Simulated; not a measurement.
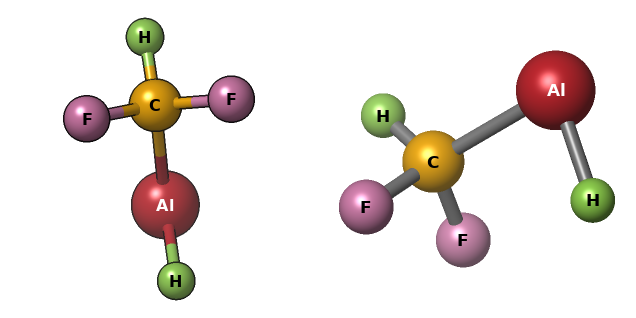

(Drawn from a calculation with the program.)

Two views of one molecule.

The species has charge −1 and is a spin singlet.

Describe the molecule.

Formula CH2AlF2(-). Coordination: 1 C tetrahedral; 1 Al bent.

Run time: the run behind this (6 atoms in its input) took 19 s of wall time on 2 threads of Arm Neoverse V1. The host was shared with other jobs. The program was a development build.
